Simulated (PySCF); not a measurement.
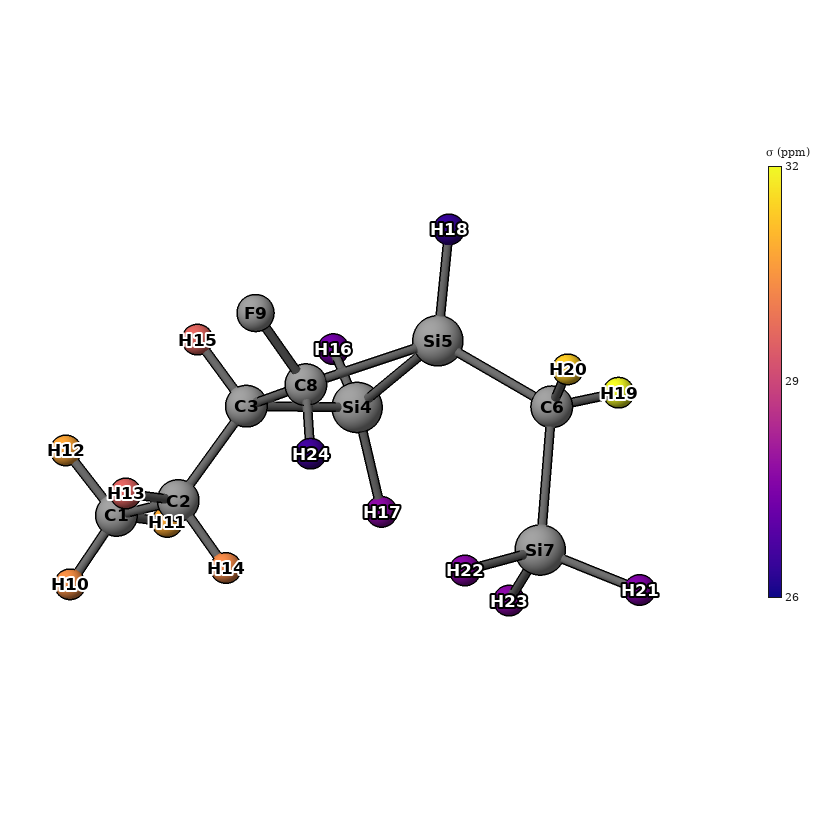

Atoms are coloured by their isotropic NMR shieldings (H only, the others grey). The geometry was computed by an optimisation with GFN2-xTB. No frequency run is at hand to confirm it as a minimum. Level of theory: GIAO PBE0/pcSseg-1 NMR shielding, non-relativistic, gas phase (PySCF 2.14.0).

List the isotropic NMR shieldings of the H atoms.

```csv
atom,σ (ppm)
H10,30.40
H11,30.85
H12,30.77
H13,29.59
H14,30.31
H15,29.64
H16,27.34
H17,27.72
H18,26.47
H19,31.95
H20,31.35
H21,27.56
H22,27.68
H23,27.71
H24,26.60
```

The geometry is semi-empirical. Around Si such bond lengths and angles can be off by a tenth of an ångström or more and by several degrees, and values that hang on the shape move with them.

The PBE0/pcSseg-1 NMR shielding run behind this (24 atoms in its input) took 2.4 min of wall time on one thread of Arm Neoverse N1, with a peak memory of 1.1 GiB. The host was shared, so the time is rough.
